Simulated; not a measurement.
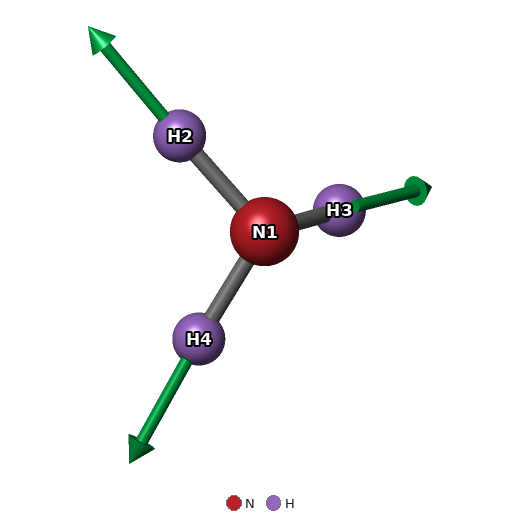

The arrows show one normal mode. Harmonic vibrations computed with RKS PBE0-D4/def2-TZVP at a stationary point of the same level.

Q: What kind of motion is it?

A: Mostly in-phase stretching of 3 N–H bonds.

Q: Estimate its harmonic wavenumber.

A: 3502 cm⁻¹; it is mode 4 of 6 counted from the lowest.

Cost: the PBE0-D4/def2-TZVP vibrational analysis behind this (4 atoms in its input) took 1.1 s of wall time on 8 threads of Arm Neoverse V2. The host was shared, so the time is rough. The program was a development build.
